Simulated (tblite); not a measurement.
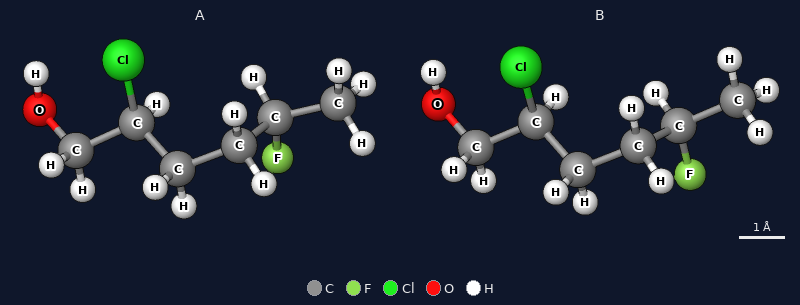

Two geometries of C$_{6}$H$_{12}$ClFO, drawn at one scale. One is the start of a relaxation, the other its converged end. A ball-and-stick model, seen at a tilt.

All numbers below come from GFN2-xTB geometry optimisation, gas phase in tblite. 

Which of the two is the end point?

Answer. Structure B is the relaxed one. The F atom moves most after the best rigid fit: 0.50 Å. Largest moves by element: F 0.50 Å, H 0.48 Å, Cl 0.29 Å, C 0.20 Å, O 0.19 Å. Some distances before and after: C–O 1.419 → 1.398 Å, C–C 1.501 → 1.521 Å, C–H 1.105 → 1.087 Å, C–C 1.543 → 1.529 Å. Bond angles that change, for instance: H–C–H 106.0° → 108.7°, O–C–H 108.6° → 111.0°, H–C–H 106.0° → 108.1°. The energy falls by 0.078 eV in 106 geometry steps.

Time and hardware: the GFN2-xTB geometry optimisation behind this (21 atoms in its input) needed 1.6 s (wall time) on one thread of Arm Neoverse N1, with a peak memory of 0.18 GiB. The host was shared, so the time is rough.
